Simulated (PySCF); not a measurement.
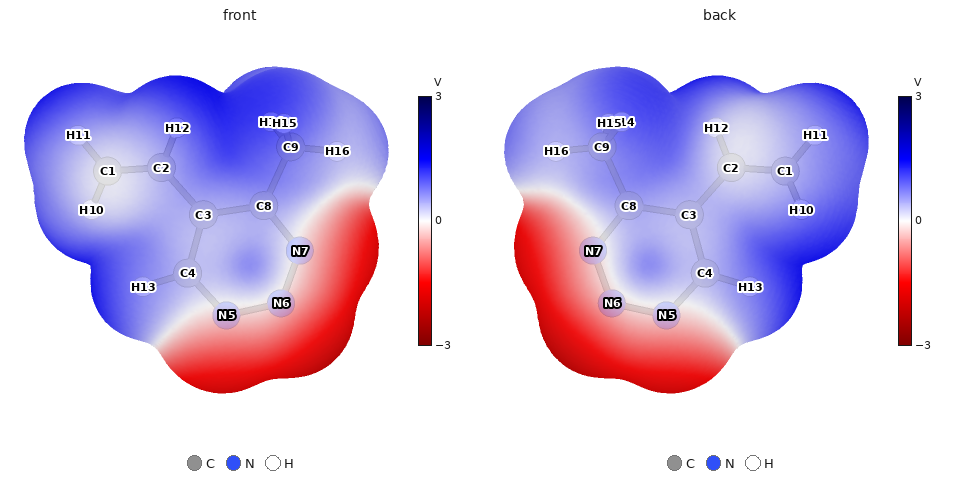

Figure 1: C$_{6}$H$_{7}$N$_{3}$. The molecular electrostatic potential painted on the density surface at 0.002 e/bohr³, seen from the front and from behind; the colour scale runs from red (negative) to blue (positive).

Geometry: GFN2-xTB.

Level of theory: PBE0/pcSseg-1, SCF density, gas phase, non-relativistic (PySCF 2.14.0).

```yaml
atoms:
  - { symbol: C, position_ang: [-1.6563, -1.9053, 0.0571] }
  - { symbol: C, position_ang: [-1.1638, -0.7121, 0.3649] }
  - { symbol: C, position_ang: [0.2185, -0.3220, 0.1331] }
  - { symbol: C, position_ang: [1.2804, -1.2287, 0.1584] }
  - { symbol: N, position_ang: [2.5301, -0.8550, -0.0597] }
  - { symbol: N, position_ang: [2.8089, 0.3882, -0.2655] }
  - { symbol: N, position_ang: [1.8974, 1.2991, -0.2931] }
  - { symbol: C, position_ang: [0.6131, 1.0051, -0.1236] }
  - { symbol: C, position_ang: [-0.3512, 2.1369, -0.2302] }
  - { symbol: H, position_ang: [-1.0572, -2.6667, -0.4139] }
  - { symbol: H, position_ang: [-2.6861, -2.1552, 0.2447] }
  - { symbol: H, position_ang: [-1.8010, 0.0452, 0.8012] }
  - { symbol: H, position_ang: [1.1303, -2.2781, 0.3718] }
  - { symbol: H, position_ang: [-1.1308, 1.9072, -0.9546] }
  - { symbol: H, position_ang: [-0.8230, 2.3189, 0.7352] }
  - { symbol: H, position_ang: [0.1832, 3.0316, -0.5372] }
```

> Where is the surface potential most negative and most positive?

The most negative region (about −2.1 V) lies over N6, the most positive (about +1.5 V) over H10, H12 and H13. N6 is a likely acceptor of a hydrogen bond.

Cost: the PBE0/pcSseg-1 NMR shielding run behind this (16 atoms in its input) needed 30 s of wall time on one thread of Arm Neoverse V2, with a peak memory of 0.84 GiB. The host was shared with other jobs.
